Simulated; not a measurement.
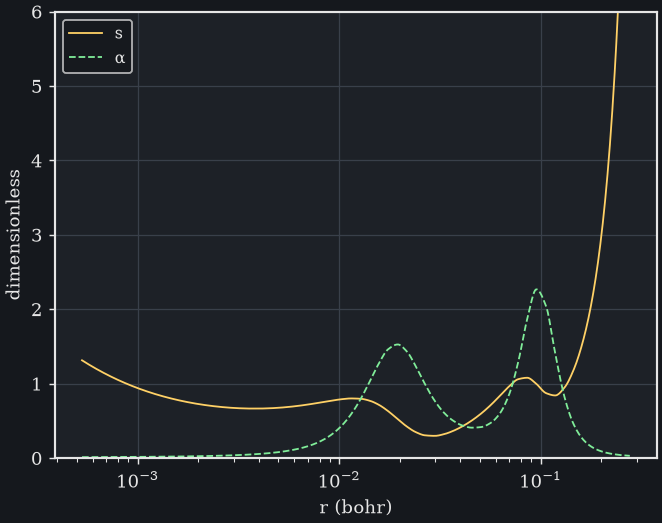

System: Am⁸³⁺ (Z = 95, 12 electrons), configuration [Ne] 3s2. Computed with the in-house radial solver: scalar-relativistic Kohn-Sham, BLYP, spin-polarised, spherical densities, finite nucleus.

The plot shows the reduced density gradient s and the kinetic indicator α = (τ − τW)/τunif, the ingredients of GGAs and meta-GGAs.

### Describe it and give its main numbers.

s starts near 1.31 at the inner end, has maxima between the shells at r = 0.011 bohr (0.80) and 0.086 bohr (1.08), and grows in the tail, to 10.9 at 0.28 bohr (off the top of the plot). α peaks at r = 0.019 bohr (1.5) and 0.096 bohr (2.3), where shells overlap, and is small where one s orbital dominates.

Time and hardware: the run behind this needed 0.13 s on one thread of Arm Neoverse N1. The host was shared, so the time is rough.
